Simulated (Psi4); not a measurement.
# CH2BCl2F (SMILES FB(Cl)CCl) at M06-L/6-31G(d) (spherical functions)

What is the energy change on altering one bond length of CH2BCl2F at M06-L/6-31G* (spherical functions)? The job is set up through a Python script.

Program for the calculation: Psi4 1.11.

## Step 1: The structure to begin with

CH2BCl2F has 7 atoms, charge 0, and is taken as a singlet. As SMILES, `FB(Cl)CCl`. Geometry: relaxed at PBE0-D4/def2-TZVP. This is one conformer, not always the lowest.

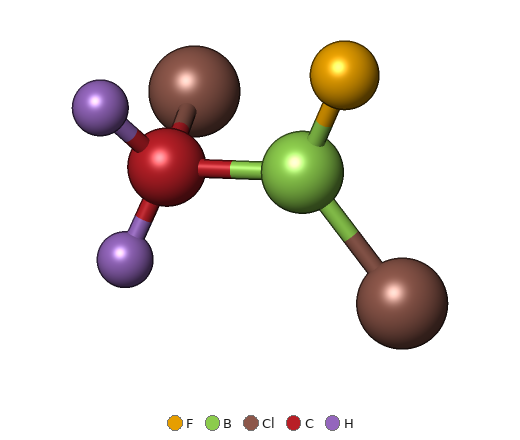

The structure, seen from a chosen angle (fluorine amber, boron green, chlorine brown, carbon red, hydrogen purple).

## Step 2: Energy and forces at M06-L/6-31G(d) (spherical functions)

The input, ch2bcl2f.xyz:

```xyz
7
CH2BCl2F
F      1.449400    -0.768200     1.018700
B      0.354900    -0.746900     0.290100
Cl    -0.248500    -2.263700    -0.333500
C     -0.356700     0.616100    -0.021200
Cl     0.484700     1.203800    -1.493400
H     -0.209600     1.364300     0.756900
H     -1.413000     0.526600    -0.263300
```

The input, job.py:

```python
import psi4

psi4.set_memory('2200 MB')
psi4.set_num_threads(1)
psi4.set_output_file('psi4.out', False)

with open('ch2bcl2f.xyz') as f:
    atoms = ''.join(f.readlines()[2:])
mol = psi4.geometry('0 1\n' + atoms + 'symmetry c1\nno_reorient\nno_com')

psi4.set_options({
    'reference': 'rks',
    'puream': True,
    'e_convergence': 1e-09,
    'd_convergence': 1e-08,
    'scf_type': 'pk',
    'dft_radial_points': 99,
    'dft_spherical_points': 590,
})

e, wfn = psi4.gradient("m06-l/6-31G*", return_wfn=True)
psi4.oeprop(wfn, "QUADRUPOLE", "MAYER_INDICES", "DIPOLE", title="M06-L")
print('gradient / Eh bohr^-1')
print(e.np.round(6))
print(f'energy = {wfn.energy():.10f} Eh')
```

On the command line:

```sh
$ python job.py
```

psi4.out:

```text
[...]
  Running in c1 symmetry.
[...]
  Nuclear repulsion =  251.699498113820738
[...]
  Multiplicity = 1
[...]
  Nalpha       = 28
  Nbeta        = 28
[...]
    Number of basis functions: 82
[...]
   @RKS iter   1: -1084.29615283795988   -1.60947e-01   6.49212e-03 DIIS/ADIIS
[...]
   @RKS iter  12: -1084.43330218452184   -6.13909e-12   5.91933e-09 DIIS
[...]
  @RKS Final Energy: -1084.43330218452184
   => Energetics <=
    Nuclear Repulsion Energy =            251.6994981138207379
    One-Electron Energy =               -1997.0338666476473009
    Two-Electron Energy =                 738.2098186526726522
    DFT Exchange-Correlation Energy =     -77.3087523033678821
    Empirical Dispersion Energy =           0.0000000000000000
    VV10 Nonlocal Energy =                  0.0000000000000000
    Total Energy =                      -1084.4333021845218354
[...]
  -Total Gradient:
     Atom            X                  Y                   Z
    ------   -----------------  -----------------  -----------------
       1       -0.003148713441    -0.000011998704    -0.001689147261
       2        0.002270560922    -0.000883389507    -0.000263593483
       3        0.000776382854     0.001127818733     0.000989296988
       4       -0.001556746833     0.005148440167    -0.001840036824
       5       -0.001977194516    -0.002299072070     0.004238068252
       6        0.000554987662    -0.002170270182    -0.001616274654
       7        0.003166301356    -0.000952849021     0.000335293594
[...]
 Multipole Moments:
 ------------------------------------------------------------------------------------
     Multipole            Electronic (a.u.)      Nuclear  (a.u.)        Total (a.u.)
 ------------------------------------------------------------------------------------
 L = 1.  Multiply by 2.5417464519 to convert [e a0] to [Debye]
 Dipole X            :        -28.9556908           28.4813852           -0.4743056
 Dipole Y            :         43.8651095          -43.6131782            0.2519313
 Dipole Z            :         38.4578324          -37.9307718            0.5270607
 Magnitude           :                                                    0.7524813
 L = 2.  Multiply by 1.3450342976 to convert [e a0^2] to [Debye ang]
 Quadrupole XX       :       -128.9413952           97.7907234          -31.1506718
 Quadrupole XY       :        -20.9724470           20.6669528           -0.3054942
[...]
```

Standard output:

```text
gradient / Eh bohr^-1
[[-3.149e-03 -1.200e-05 -1.689e-03]
 [ 2.271e-03 -8.830e-04 -2.640e-04]
 [ 7.760e-04  1.128e-03  9.890e-04]
 [-1.557e-03  5.148e-03 -1.840e-03]
 [-1.977e-03 -2.299e-03  4.238e-03]
 [ 5.550e-04 -2.170e-03 -1.616e-03]
 [ 3.166e-03 -9.530e-04  3.350e-04]]
energy = -1084.4333021845 Eh
```

Run time: 70 s. Hardware: 1 thread of Intel Xeon Platinum 8259CL at 2.50GHz (Skylake/Cascade Lake), shared host; peak memory 1.2 GiB.

## Step 3: The distorted shape

The input, ch2bcl2f.py:

```python
import psi4

psi4.set_memory(2200000000)
psi4.set_num_threads(1)
psi4.core.set_output_file('run.log', False)

mol = psi4.geometry("""
0 1
F      1.766298    -0.741349     1.091332
B      0.671798    -0.720049     0.362732
Cl     0.068398    -2.236849    -0.260868
C     -0.039802     0.642951     0.051432
Cl     0.801598     1.230651    -1.420768
H      0.107298     1.391151     0.829532
H     -1.413000     0.526600    -0.263300
symmetry c1
""")

options = {'basis': '6-31G*', 'puream': True, 'e_convergence': 1e-09, 'd_convergence': 1e-08, 'scf_type': 'pk', 'dft_radial_points': 99, 'dft_spherical_points': 590}
psi4.set_options(options)

e_tot = psi4.gradient("M06-L")
print('gradient / Eh bohr^-1')
print(e_tot.np.round(6))
```

On the command line:

```sh
$ python ch2bcl2f.py
```

run.log (excerpt; [...] marks lines left out):

```text
[...]
  Running in c1 symmetry.
[...]
  Nuclear repulsion =  250.303040810500875
[...]
  Multiplicity = 1
[...]
  Nalpha       = 28
  Nbeta        = 28
[...]
    Number of basis functions: 82
[...]
   @RKS iter   1: -1084.26044063870972   -2.26201e-01   6.32165e-03 DIIS/ADIIS
[...]
   @RKS iter  12: -1084.39633990451102   -1.45519e-11   9.19421e-09 DIIS
[...]
  @RKS Final Energy: -1084.39633990451102
   => Energetics <=
    Nuclear Repulsion Energy =            250.3030408105008746
    One-Electron Energy =               -1994.2381201109235462
    Two-Electron Energy =                 736.7504807864248733
    DFT Exchange-Correlation Energy =     -77.2117413905130689
    Empirical Dispersion Energy =           0.0000000000000000
    VV10 Nonlocal Energy =                  0.0000000000000000
    Total Energy =                      -1084.3963399045110236
[...]
 Multipole Moments:
 ------------------------------------------------------------------------------------
     Multipole            Electronic (a.u.)      Nuclear  (a.u.)        Total (a.u.)
 ------------------------------------------------------------------------------------
 L = 1.  Multiply by 2.5417464519 to convert [e a0] to [Debye]
 Dipole X            :          2.8010157           -3.1960254           -0.3950097
 Dipole Y            :         -3.0660694            3.3318541            0.2657847
 Dipole Z            :          0.3448526            0.1600446            0.5048972
 Magnitude           :                                                    0.6939707
[...]
  -Total Gradient:
     Atom            X                  Y                   Z
    ------   -----------------  -----------------  -----------------
       1       -0.002705496538    -0.001481996449    -0.001871202973
       2        0.007173510560     0.002437654274     0.002153800659
       3        0.000071125052     0.001038506599     0.000787059622
       4        0.077017645199     0.010292142655     0.021826428606
       5        0.000676553336    -0.001028870113     0.000704825553
       6        0.005320960222    -0.003497138825    -0.000600715771
       7       -0.087465105363    -0.007819758222    -0.022852971073
[...]
```

Standard output:

```text
gradient / Eh bohr^-1
[[-2.7050e-03 -1.4820e-03 -1.8710e-03]
 [ 7.1740e-03  2.4380e-03  2.1540e-03]
 [ 7.1000e-05  1.0390e-03  7.8700e-04]
 [ 7.7018e-02  1.0292e-02  2.1826e-02]
 [ 6.7700e-04 -1.0290e-03  7.0500e-04]
 [ 5.3210e-03 -3.4970e-03 -6.0100e-04]
 [-8.7465e-02 -7.8200e-03 -2.2853e-02]]
```

Run time: 69 s. Hardware: 1 thread of Intel Xeon Platinum 8259CL at 2.50GHz (Skylake/Cascade Lake), shared host; peak memory 1.2 GiB.

## Step 4: What came out

Level: M06-L/6-31G* (spherical functions).

| quantity | value |
| --- | --- |
| first shape: total energy | -1084.43330 Eh |
| first shape: dipole moment | 1.91 D |
| first shape: HOMO energy | -7.53 eV |
| first shape: LUMO energy | -1.85 eV |
| first shape: HOMO–LUMO gap | 5.67 eV |
| first shape: largest force on an atom | 0.292 eV/Å |
| distorted shape: total energy | -1084.39634 Eh |
| distorted shape: dipole moment | 1.76 D |
| distorted shape: HOMO energy | -7.55 eV |
| distorted shape: LUMO energy | -1.87 eV |
| distorted shape: HOMO–LUMO gap | 5.68 eV |
| distorted shape: largest force on an atom | 4.666 eV/Å |
| energy change with the C4–H7 bond stretched from 1.087 to 1.414 Å | 1.006 eV |

**Reading.** With the C4–H7 bond stretched from 1.087 to 1.414 Å the energy rises by 1.01 eV (97 kJ/mol). The first shape isn't relaxed at this level, so the change isn't measured from a minimum. The largest force (first shape) is 0.29 eV/Å: the shape isn't a stationary point for this species at this level.
